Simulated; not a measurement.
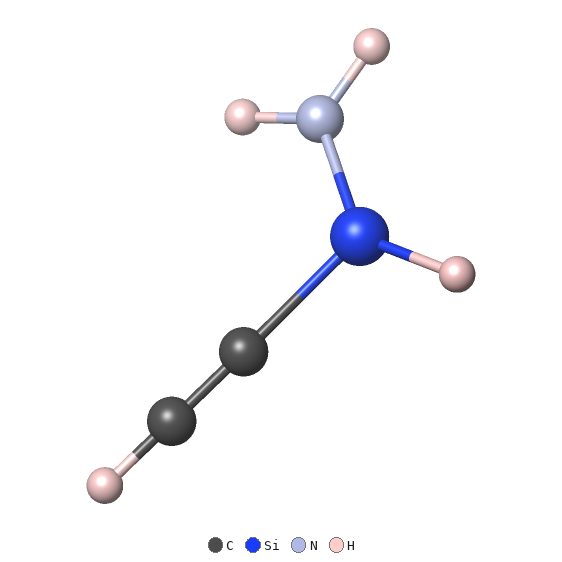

The structure as it stands in the input.

The calculation was set up as follows.

```yaml
crystal:
  periodic: [false, false, false]
  atoms:
    - {symbol: C, position_ang: [0.416588, -2.239144, 0.309787]}
    - {symbol: Si, position_ang: [0.613106, 0.732510, -0.149106]}
    - {symbol: C, position_ang: [0.502990, -1.112265, 0.134942]}
    - {symbol: N, position_ang: [-0.940771, 1.413905, -0.151982]}
    - {symbol: H, position_ang: [-1.775010, 0.843926, -0.012095]}
    - {symbol: H, position_ang: [-1.097105, 2.411996, -0.292606]}
    - {symbol: H, position_ang: [2.007257, 1.153783, -0.302799]}
    - {symbol: H, position_ang: [0.331545, -3.283219, 0.471882]}
basis:
  gaussian: {orbitals: def2-SVP}
total_charge: 1
hamiltonian: {xc: pbe, dispersion: d4}
relax: {f_tol: 0.03, max_steps: 250}
```

It was started with:

```sh
dft run in.yaml --threads 2 --pin off --events-out ev --progress --plain --max-ram 4352MiB
```

Result (its end):

```
mean field -11484.12976279 eV, -422.0339845599 hartree, gradient 1.8e-5 eV, S^2 0.000000; 1 other end points of the search recorded, 0 dependent functions left out
the calculation of the forces begins
reference -11484.12979444 eV, -422.0339857228 hartree; 18, 18 occupied and 62, 62 virtual orbitals, 916 factors
Total energy: -11484.26149927 eV, -422.0388257861 hartree
Atom 0 at     0.463056    -2.381298     0.328083 Å, force     0.002992    -0.008906     0.001311 eV/Å
Atom 1 at     0.520907     0.580762    -0.120321 Å, force     0.004218    -0.003709    -0.001701 eV/Å
Atom 2 at     0.445497    -1.163420     0.146383 Å, force     0.001913     0.007736    -0.000249 eV/Å
Atom 3 at    -0.890254     1.468019    -0.162815 Å, force     0.005783     0.023519    -0.006214 eV/Å
Atom 4 at    -1.825754     1.059924    -0.041757 Å, force    -0.010659    -0.003365     0.002115 eV/Å
Atom 5 at    -0.910962     2.484819    -0.315623 Å, force    -0.001027    -0.013622     0.003562 eV/Å
Atom 6 at     1.782442     1.330983    -0.315029 Å, force    -0.001126    -0.000566     0.001008 eV/Å
Atom 7 at     0.473669    -3.458297     0.489102 Å, force    -0.002094    -0.001087     0.000168 eV/Å
Dipole moment:    -0.115735     0.243328    -0.029484 e Å
```

The run behind this (8 atoms in its input) took 16 s of wall time on 2 threads of Intel Xeon Platinum 8259CL. The host was shared, and the program was a development build.
